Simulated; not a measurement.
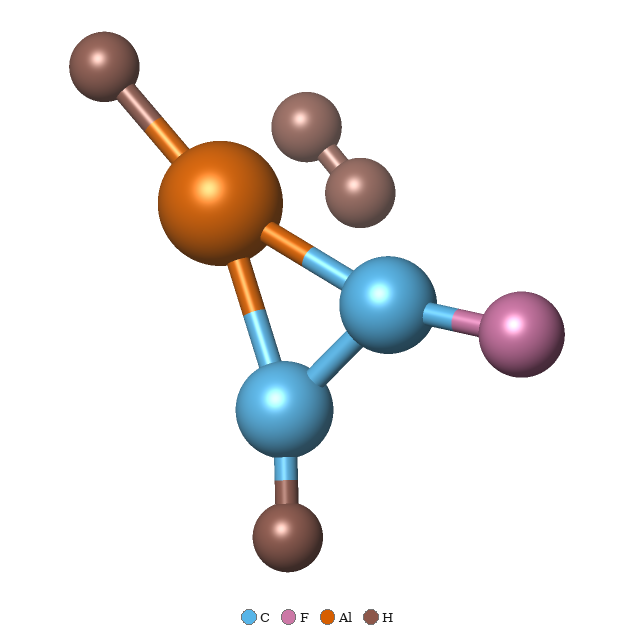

The computed structure is the end point of a PBE0-D4/def2-TZVP optimisation. No frequency run is at hand to confirm it as a minimum. Level of theory: RKS PBE0-D4/def2-TZVPP.

Predict the main results.

The species is C₂H₄AlF.
- HOMO energy (Kohn–Sham orbital): −7.21 eV
- LUMO energy (Kohn–Sham orbital): −0.43 eV
- HOMO–LUMO gap: 6.78 eV
- dispersion correction: −10.5 kJ/mol

Time and hardware: the PBE0-D4/def2-TZVPP run behind this (8 atoms in its input) took 2.6 s (wall time) on 2 threads of Arm Neoverse V1. The host was shared, and the program was a development build.
